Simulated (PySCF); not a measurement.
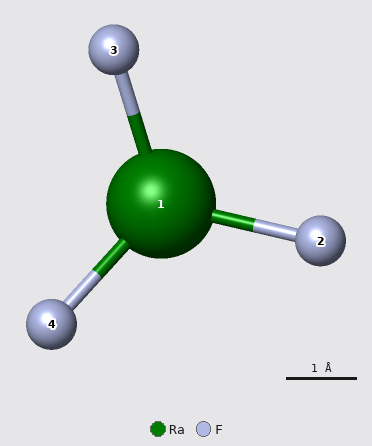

The structure (ball-and-stick view, seen on its broad side; atoms are numbered from 1 in the order of the input). Sticks mark near contacts. Bond lengths as drawn: F–Ra 2.42 Å.

## Single-point calculation of RaF3 (charge −1)

The run: single-point calculation of RaF3, charge −1. Method and program: RKS TPSS, Ra CRENBL with ECP78, F def2-SVP; non-relativistic Hamiltonian with a scalar-relativistic core potential; density fitting (PySCF 2.14.0).

It belongs to a series of runs on one base structure; here: finer grid at the relaxed geometry.

**Input**
```python
mol = gto.M(atom='''
Ra     0.00000     0.00000    -0.25086
F      2.35205     0.00002     0.31261
F     -1.17604     2.03693     0.31261
F     -1.17601    -2.03694     0.31261''',
    basis={'Ra': 'CRENBL', 'F': 'def2-SVP'},
    ecp={'Ra': 'CRENBL'},
    charge=-1, spin=0)
mf = dft.RKS(mol, xc='TPSS')
mf.grids.atom_grid = (75, 302)  # f atoms: at least (60, 302), unpruned
mf = mf.density_fit()  # Ra AutoAux, F def2-universal-JKFIT
mf.conv_tol = 1e-09; mf.max_cycle = 55
mf.kernel(dm0)
```

The script is an equivalent of the set-up of the self-consistent field. The run itself was carried out by a driver, which started from the orbitals of the step before it where there was one and computed the further properties.

Machine: 2 threads of Intel Xeon @ 2.90GHz (Ice Lake), 16 GiB of memory available, shared host.

Launched with:
```bash
OMP_NUM_THREADS=2 python <driver script>
```

**Log**
```
init E= -323.609872403049
  HOMO = -0.0421920108913933  LUMO = 0.0769558896936076  gap/eV = 3.24218
cycle= 1 E= -323.609877400241  delta_E= -5e-06  |g|= 0.000821  |ddm|= 0.0115
  HOMO = -0.0422213810476004  LUMO = 0.0769666789269188  gap/eV = 3.24327
cycle= 2 E= -323.609877450737  delta_E= -5.05e-08  |g|= 0.000482  |ddm|= 0.00195
  HOMO = -0.0421613609832963  LUMO = 0.0769623047660133  gap/eV = 3.24152
cycle= 3 E= -323.609877449098  delta_E= 1.64e-09  |g|= 0.000461  |ddm|= 0.00212
  HOMO = -0.0421936235937448  LUMO = 0.0769628230076975  gap/eV = 3.24241
cycle= 4 E= -323.609877488248  delta_E= -3.91e-08  |g|= 1.9e-05  |ddm|= 0.00111
  HOMO = -0.0421947024180831  LUMO = 0.0769631353477536  gap/eV = 3.24245
cycle= 5 E= -323.609877488286  delta_E= -3.89e-11  |g|= 1.65e-05  |ddm|= 6.42e-05
  HOMO = -0.0421926691243673  LUMO = 0.0769628229667028  gap/eV = 3.24239
Extra cycle  E= -323.609877488029  delta_E= 2.58e-10  |g|= 4.05e-05  |ddm|= 0.000124
converged SCF energy = -323.609877488029
```

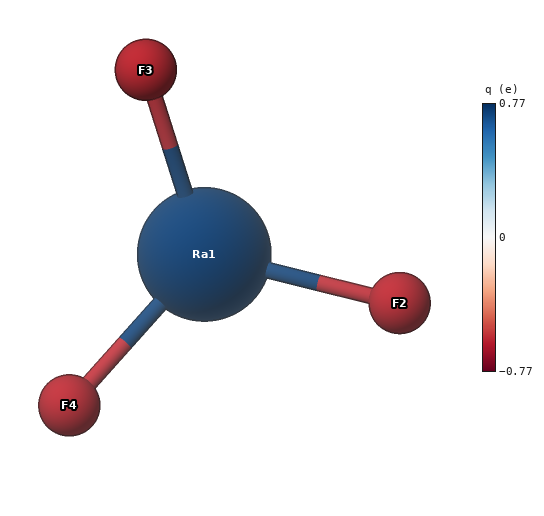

Mulliken charges, as the colour of each atom (ball-and-stick view, seen on its broad side; atoms are numbered from 1 in the order of the input). By element: Ra +0.73 and F −0.58 e.

**Summary**

```csv
quantity,value
outcome,converged
total energy,−323.609877 hartree
HOMO,−1.15 eV
LUMO,2.09 eV
largest force (length of the vector),0.034 eV/Å
wall time,16 s (CPU time 32 s)
peak memory,0.78 GiB
```
